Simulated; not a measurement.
Geometry relaxation, with input and output: Cr (part 1 of 2)

System: Cr (Im-3m, 1 atom in the cell).
Method: DFT, PBE, PAW with the program's default frozen-core files, scalar-relativistic, spin-polarised.

The structure was built on a prototype by a generator; it need not be a known phase. It belongs to a series of runs on one base structure; here: bulk cell relaxed. Figures and captions count atoms from 1; the log counts them from 0 in places.

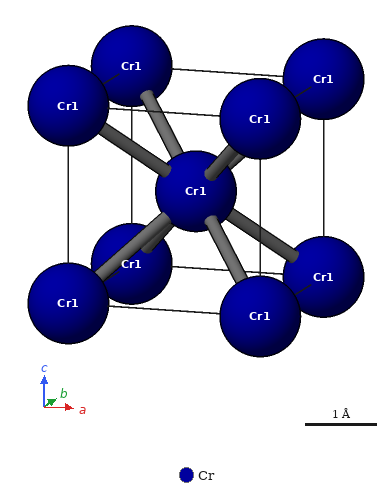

Fig. 1: The input geometry (ball-and-stick view of the cell 2 times as large as that of the calculation, set on its symmetry axes, seen slightly off an axis; atoms are numbered from 1 in the order of the input). An atom can appear more than once, as a periodic image. Near neighbours in the periodic cell (some may lie outside the picture): Cr has 8 Cr at 2.48 Å.

**Summary**

| quantity | value |
| --- | --- |
| outcome | converged |
| space group (tolerance 0.01 Å) | Im-3m (229) |
| electrons treated | 14 |
| free energy | −3377.7433 eV |
| Fermi energy | 19.445 eV |
| net moment of the cell | 0.00 μB |
| integrated absolute moment | 0.00 μB |
| pressure | 0.02 GPa |
| final volume | 11.56 Å³ |
| largest force (length of the vector) at the end | under 0.001 eV/Å |
| final cell | a = 2.467 Å, b = 2.467 Å, c = 2.467 Å, α = 109.47°, β = 109.47°, γ = 109.47° |
| hardware | 2 threads of AMD EPYC (Zen 5), 32 GiB of memory available, shared host |
| wall time | 6.1 s (CPU time 11 s) |
| peak memory | 0.43 GiB |

**Notes**

The program warns: some starting moments were not kept.

**The input**
```yaml
crystal:
  lattice:
    - [-1.4326509582, 1.4326509582, 1.4326509582]
    - [1.4326509582, -1.4326509582, 1.4326509582]
    - [1.4326509582, 1.4326509582, -1.4326509582]
  atoms:
    - { symbol: Cr, position: [0.0, 0.0, 0.0], spin: 2.0 }
magnetization:
  spin_polarized: true
kpoints:
  mp_grid: { grid: [21, 21, 21] }
scf:
  occupations: { method: fermi_dirac, width: 0.08 }
hamiltonian:
  xc: pbe
  pseudopotentials: { kind: paw }
output:
  forces: true
  stress: true
relax:
  f_tol: 0.005
  max_steps: 40
  cell: {}
```

Command:
```bash
dft run input.yaml --threads 2 --pin off --max-ram 6144MiB --backend cpu --events-out ev --progress --plain --runs-dir out
```

**Log**
```
Engine: dft, x86_64-unknown-linux-gnu
Pseudopotentials: kind: paw
Pseudopotential: Cr, paw, valence charge 14, recommended cutoff 420 eV (normal), Cr.paw
Functional definition: PBE
  parameter kappa = 0.804
  parameter beta = 0.06672455060314922
  exchange = pbe_x(kappa = kappa, mu = beta*pi^2/3)
  correlation = pbe_c(beta = beta)
Crystal: 1 atoms, lattice volume = 11.762 Å³
Basis set: ecut = 420 eV, 225 PW (Γ), exchange–correlation on 36×36×36 points (8 copies of the dense FFT grid, shifted against one another)
Bands: 12, of which v1, the nominal top of the filled ones, is band 7 counted from 1 (6 counted from 0)
Symmetry: 48 space group operations
Space group: Im-3m (ITA 229), of the structure as read, at distance tolerance 2.3e-5 Å
Magnetic group: BNS 229.140 (UNI 1642), of the structure as read, at distance tolerance 2.3e-5 Å
k-points: 286 of 9261
Non-local potential: Cr, projectors of the file, l = 0: 3, l = 1: 2, l = 2: 3, l = 3: 1
PAW form: soft (Blöchl's): semilocal exchange-correlation on the pseudo side does not see the compensation charge
PAW one-centre angular grid: Cr, 590 points (default); XC on 64 Gauss nodes
Initial density: superposition of atomic densities (chi_scale 0.1, normalization cell)
Starting moments: Σ|m| = 2 μB on 1 of 1 site
Initial wavefunctions: pseudopotential atomic-orbital guess
Functional: x = pbe(κ = 0.804, μ = 0.2195149727645171), c = pbe(β = 0.06672455060314922)
SCF iter   1: F=—  HF=-3378.903796 eV  |F-HF|=—  |Δ(HF+E_count)|=         —  Δρ=1.89e-1 (↑1.89e-1 ↓6.87e-2)  dr2=5.15e0  dr2_m=7.50e-1  M=0.882 μB ∫|m|=0.882 μB  β_m=0.30  ethr=3.10e-3  ⟨swp⟩=4.0  Hψ=32898  notcnv=0
Mixer restart at iter 1: flushing history
preconditioner: auto → none  [metal: Δε(μ)=0.018 eV  Ē_g=10.221 eV  σ=0.080 eV  W_gap=0.06  n_scr=0 (ndim 8)  ℏωp=26.5 eV  f_vac=0.000  D(μ)=1.23/eV (n_scr^D=12)]
SCF iter   2: F=—  HF=-3377.183617 eV  |F-HF|=—  |Δ(HF+E_count)|=    1.72e0  Δρ=6.89e-2 (↑6.89e-2 ↓4.47e-2)  dr2=2.48e-1  dr2_m=2.89e-1  M=0.911 μB ∫|m|=0.911 μB  β_m=0.35  ethr=3.10e-3  ⟨swp⟩=2.0  Hψ=18087  notcnv=0  defer=222
SCF iter   3: F=—  HF=-3378.092282 eV  |F-HF|=—  |Δ(HF+E_count)|=         —  Δρ=1.21e-1 (↑1.21e-1 ↓1.10e-1)  dr2=6.28e-2  dr2_m=1.41e0  M=0.040 μB ∫|m|=0.046 μB  β_m=1.00  ethr=1.77e-3  ⟨swp⟩=2.1  Hψ=11033  notcnv=0  defer=199
Mixer restart at iter 3: flushing history
SCF iter   4: F=—  HF=-3377.761490 eV  |F-HF|=—  |Δ(HF+E_count)|=   3.31e-1  Δρ=1.50e-2 (↑1.45e-2 ↓1.50e-2)  dr2=7.79e-2  dr2_m=2.87e-4  M=0.013 μB ∫|m|=0.014 μB  β_m=0.35  ethr=3.57e-4  ⟨swp⟩=2.4  Hψ=12571  notcnv=0  defer=197
SCF iter   5: F=—  HF=-3377.740099 eV  |F-HF|=—  |Δ(HF+E_count)|=   2.14e-2  Δρ=2.16e-3 (↑2.16e-3 ↓1.30e-3)  dr2=2.03e-4  dr2_m=1.81e-4  M=0.008 μB ∫|m|=0.009 μB  β_m=0.35  ethr=3.57e-4  ⟨swp⟩=2.8  Hψ=14738  notcnv=0  defer=74
SCF iter   6: F=—  HF=-3377.740173 eV  |F-HF|=—  |Δ(HF+E_count)|=   7.43e-5  Δρ=1.34e-3 (↑1.34e-3 ↓1.17e-3)  dr2=2.27e-4  dr2_m=1.05e-4  M=0.006 μB ∫|m|=0.007 μB  β_m=0.66  ethr=1.45e-6  ⟨swp⟩=2.3  Hψ=11841  notcnv=0  defer=73
SCF iter   7: F=—  HF=-3377.740466 eV  |F-HF|=—  |Δ(HF+E_count)|=   2.92e-4  Δρ=3.54e-4 (↑3.54e-4 ↓2.91e-4)  dr2=4.82e-6  dr2_m=9.36e-6  M=0.002 μB ∫|m|=0.002 μB  β_m=0.83  ethr=1.45e-6  ⟨swp⟩=1.8  Hψ=8232  notcnv=0  defer=73
SCF iter   8: F=—  HF=-3377.740484 eV  |F-HF|=—  |Δ(HF+E_count)|=   1.86e-5  Δρ=5.10e-5 (↑5.10e-5 ↓4.53e-5)  dr2=2.61e-7  dr2_m=1.78e-7  M=0.000 μB ∫|m|=0.000 μB  β_m=0.91  ethr=3.44e-8  ⟨swp⟩=2.3  Hψ=10928  notcnv=0  defer=73
SCF iter   9: F=—  HF=-3377.740485 eV  |F-HF|=—  |Δ(HF+E_count)|=   5.33e-7  Δρ=5.58e-6 (↑5.58e-6 ↓4.16e-6)  dr2=2.73e-9  dr2_m=1.93e-9  M=0.000 μB ∫|m|=0.000 μB  β_m=0.96  ethr=1.86e-9  ⟨swp⟩=2.7  Hψ=10949  notcnv=0  defer=73
SCF iter  10: F=—  HF=-3377.740485 eV  |F-HF|=—  |Δ(HF+E_count)|=   5.29e-9  Δρ=2.59e-7 (↑2.57e-7 ↓2.59e-7)  dr2=1.79e-12  dr2_m=6.64e-12  M=0.000 μB ∫|m|=0.000 μB  β_m=0.96  ethr=1.95e-11  ⟨swp⟩=2.2  Hψ=10710  notcnv=0  defer=73
SCF iter  11: F=-3377.740485 eV  HF=-3377.740485 eV  |F-HF|=1.36e-12  |Δ(HF+E_count)|=  9.09e-12  Δρ=8.02e-8 (↑8.02e-8 ↓5.22e-8)  dr2=1.65e-12  dr2_m=3.47e-14  M=0.000 μB ∫|m|=0.000 μB  ethr=1.00e-12  ⟨swp⟩=1.0  Hψ=16016  notcnv=0
WARN: the starting moments were not kept: the SCF closed with an absolute magnetisation of 1.8e-7 μB, where they sum to 2 μB in size (1 site). That is at most 0.1 of that sum. Measured as dr2_m measures the in/out step, that magnetisation stands 2.4e-14 eV from none, at or under the dr2_threshold of 1.0e-7 eV: it is no larger than a step whose dr2_m would equal this threshold. The system may hold no moment; this SCF shows only that its start led to no more than that. To try another start: raise the starting moments (crystal.atoms[].spin, magnetization.per_species, magnetization.initial_magnetization, or on a non-collinear deck that types none of these the spinor_matrix: blocks that start its atoms; where the total moment is fixed, keep their sum and leave initial_magnetization as it is; typed ones take the place of any that the run laid by itself, positive ones on a crystal's lanthanoids without a Hubbard term where scf.initial_density.shell_occupations: [] is typed) or, if the notice of its spin-set hold's release reads "site moments contracting" or "site moments show no strong build", lengthen the hold (scf.mixing.spin_hold: { on: { confirm: 4 } }). Each may lead to a state that holds a moment. A second SCF, from the converged charge density, with the starting moments and any scf.initial_density.shell_occupations laid on it anew, would have followed, and was not run: the deck does not ask for one (magnetization.retry_lost_moments is false, the default). To let it run, set magnetization.retry_lost_moments: true and run the deck again, where that key's refused combinations let it; where memory then withholds it, that run's warning says so.
SCF 1 converged in 11 iterations: F = -3377.740485 eV  dr2 = 1.65e-12
  greatest PAW one-centre occupation: 1.000 electrons in one spin orbital (limit 2), on the Cr atom at site 0 (counted from 0), in its partial waves of l = 0
relax step   1: F+E_penalty+E_count = -3377.74048483 eV  Δ(F+E_penalty+E_count) = +0.000e0 eV  max|allowed force component| = 0.000e0 eV/Å  Δτ_max = 0.0000 Å  P = -4.370 GPa  Ω = 11.762 Å³  (11 SCF iters, dr2 threshold 1.00e-7 eV, accepted)
Crystal: 1 atoms, lattice volume = 11.589 Å³
Initial density: handed on by an earlier stage of this run
Starting moments: Σ|m| = 2 μB on 1 of 1 site; this step starts from the density that it was given
Initial wavefunctions: those handed on with the density
iter 1 solved again at ethr=1.55e-5 eV; its pass at ethr=3.10e-3 eV (dr2=2.17e-3 eV) is discarded
SCF iter   1: F=—  HF=-3377.743070 eV  |F-HF|=—  |Δ(HF+E_count)|=         —  Δρ=3.51e-3 (↑3.51e-3 ↓1.87e-3)  dr2=2.24e-3  dr2_m=2.53e-4  M=0.006 μB ∫|m|=0.006 μB  β_m=0.65  ethr=1.55e-5  ⟨swp⟩=1.0  Hψ=40174  notcnv=0
preconditioner: auto → none  [metal: Δε(μ)=0.004 eV  Ē_g=9.552 eV  σ=0.080 eV  W_gap=0.01  n_scr=0 (ndim 8)  ℏωp=26.7 eV  f_vac=0.000  D(μ)=0.71/eV (n_scr^D=12)]
SCF iter   2: F=—  HF=-3377.742800 eV  |F-HF|=—  |Δ(HF+E_count)|=   2.70e-4  Δρ=2.76e-3 (↑1.91e-3 ↓2.76e-3)  dr2=1.45e-3  dr2_m=6.87e-5  M=0.003 μB ∫|m|=0.003 μB  β_m=0.34  ethr=1.55e-5  ⟨swp⟩=2.1  Hψ=13144  notcnv=0
SCF iter   3: F=—  HF=-3377.742532 eV  |F-HF|=—  |Δ(HF+E_count)|=   2.68e-4  Δρ=9.70e-4 (↑8.79e-4 ↓9.70e-4)  dr2=2.54e-5  dr2_m=7.27e-5  M=0.003 μB ∫|m|=0.003 μB  β_m=0.67  ethr=1.03e-5  ⟨swp⟩=2.6  Hψ=10310  notcnv=0
SCF iter   4: F=—  HF=-3377.743219 eV  |F-HF|=—  |Δ(HF+E_count)|=   6.87e-4  Δρ=4.27e-4 (↑1.79e-4 ↓4.27e-4)  dr2=3.18e-5  dr2_m=2.82e-6  M=0.000 μB ∫|m|=0.000 μB  β_m=0.84  ethr=1.81e-7  ⟨swp⟩=2.0  Hψ=10716  notcnv=0
SCF iter   5: F=—  HF=-3377.743337 eV  |F-HF|=—  |Δ(HF+E_count)|=   1.18e-4  Δρ=9.39e-5 (↑9.39e-5 ↓9.16e-5)  dr2=3.33e-6  dr2_m=4.52e-10  M=0.000 μB ∫|m|=0.000 μB  β_m=0.92  ethr=1.81e-7  ⟨swp⟩=2.2  Hψ=10358  notcnv=0
SCF iter   6: F=—  HF=-3377.743347 eV  |F-HF|=—  |Δ(HF+E_count)|=   9.50e-6  Δρ=5.54e-5 (↑4.91e-5 ↓5.54e-5)  dr2=1.03e-6  dr2_m=1.90e-9  M=0.000 μB ∫|m|=0.000 μB  β_m=0.96  ethr=2.38e-8  ⟨swp⟩=2.5  Hψ=9770  notcnv=0
SCF iter   7: F=—  HF=-3377.743349 eV  |F-HF|=—  |Δ(HF+E_count)|=   2.20e-6  Δρ=6.31e-6 (↑5.29e-6 ↓6.31e-6)  dr2=1.29e-8  dr2_m=4.90e-11  M=-0.000 μB ∫|m|=0.000 μB  β_m=0.98  ethr=7.37e-9  ⟨swp⟩=2.0  Hψ=10847  notcnv=0
SCF iter   8: F=-3377.743349 eV  HF=-3377.743349 eV  |F-HF|=1.04e-10  |Δ(HF+E_count)|=   2.26e-8  Δρ=7.02e-7 (↑5.23e-7 ↓7.02e-7)  dr2=1.37e-10  dr2_m=1.55e-12  M=-0.000 μB ∫|m|=0.000 μB  ethr=9.20e-11  ⟨swp⟩=1.5  Hψ=20082  notcnv=0
the starting moments were not kept: the SCF closed with an absolute magnetisation of 9.4e-7 μB, where they sum to 2 μB in size (1 site). That is at most 0.1 of that sum. Measured as dr2_m measures the in/out step, that magnetisation stands 7.3e-13 eV from none, at or under the dr2_threshold of 1.0e-7 eV: it is no larger than a step whose dr2_m would equal this threshold.
SCF 2 converged in 8 iterations: F = -3377.743349 eV  dr2 = 1.37e-10
relax step   2: F+E_penalty+E_count = -3377.74334896 eV  Δ(F+E_penalty+E_count) = -2.864e-3 eV  max|allowed force component| = 0.000e0 eV/Å  Δτ_max = 0.0000 Å  P = -0.703 GPa  Ω = 11.589 Å³  energy of the carried Pulay correction = +9.661e-5 eV  (8 SCF iters, dr2 threshold 1.00e-7 eV, accepted)
Crystal: 1 atoms, lattice volume = 11.556 Å³
iter 1 solved again at ethr=5.59e-7 eV; its pass at ethr=3.10e-3 eV (dr2=7.83e-5 eV) is discarded
```
